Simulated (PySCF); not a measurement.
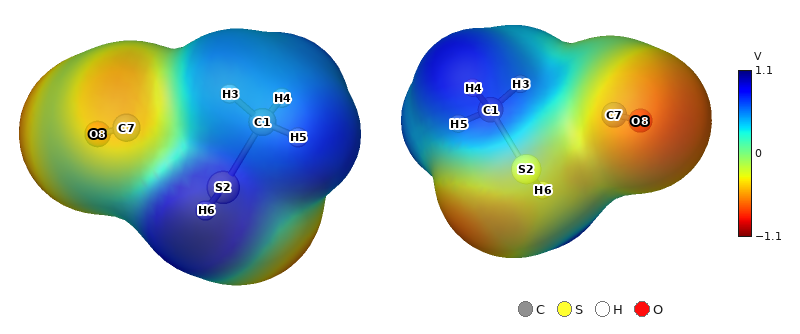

C2H4OS, SMILES `CS.[C-]#[O+]`. Electrostatic potential on the surface of electron density 0.001 a.u. (back view left, front view right).

Method: B3LYP/def2-TZVP; geometry: GFN2-xTB; program: PySCF. The pair's geometry is semi-empirical, so its contact may be too short or too long. GFN2-xTB bond lengths at metals and heavier atoms can be off by up to 0.1 Å and shapes distorted, which carries into these values.

Input script:

```python
import numpy as np
from pyscf import gto, scf, dft
from pyscf.scf import atom_ks, atom_hf
from scipy.linalg import block_diag

def solve(mol, dm0=None, hcore=None):
    mf = (dft.UKS if mol.spin else dft.RKS)(mol, xc='b3lyp')
    mf.grids.level = 3
    mf = mf.density_fit(auxbasis='def2-universal-jkfit')
    mf.conv_tol, mf.max_cycle = 1e-8, 80
    if hcore is not None:
        mf.get_hcore = lambda *args: hcore
    mf.kernel(dm0)
    if not mf.converged:
        mf = mf.newton().run(mf.mo_coeff, mf.mo_occ, max_cycle=30)
    assert mf.converged, 'SCF not converged'
    return mf

mol = gto.M(atom='''
C     -1.55309     0.90686     0.07187
S     -0.72923    -0.71580     0.06421
H     -0.92697     1.61920    -0.45661
H     -1.65510     1.19624     1.11270
H     -2.53232     0.81792    -0.38650
H     -0.75695    -0.88252    -1.25634
C      1.43243     0.48229    -0.38893
O      2.28286     0.04588     0.23272
''', basis='def2-tzvp', charge=0, spin=0, verbose=4)
mf = solve(mol)
mf.analyze()
# spherically averaged free atoms, for the promolecule
atm = atom_ks.get_atm_nrks(mol, xc='b3lyp')
pro = block_diag(*[(atm[a[0]][2] * atm[a[0]][3]) @ atm[a[0]][2].T for a in mol._atom])
np.savez('result.npz', e=mf.e_tot, c=mf.mo_coeff, occ=mf.mo_occ, eps=mf.mo_energy, pro=pro, dip=mf.dip_moment(verbose=0), s2=mf.spin_square()[0])
```

Run with:

```sh
OMP_NUM_THREADS=1 python input.py
```

The run took 40 s on 1 thread of Intel(R) Xeon(R) Processor @ 2.50GHz (Skylake/Cascade Lake) (shared host), peak memory 0.56 GiB.

Partitions, critical points and surface values were worked out afterwards from this run's density.

Question: Where are the extremes of the potential on the surface?

Answer: Highest: 1.04 V, 1.4 Å from H6. Further maxima include 0.87 V, 1.3 Å from H4; 0.85 V, 1.3 Å from H5. Lowest: −0.78 V, 1.7 Å from O8. Further minima include −0.68 V, 2.3 Å from S2; −0.56 V, 2.0 Å from C7. The surface is sampled at points, so like sites can differ by a few per cent and only the strongest of them is named.

Question: What volume does the surface enclose, and what is the dipole moment?

Answer: About 102 Å³; the dipole moment is 2.0 D.
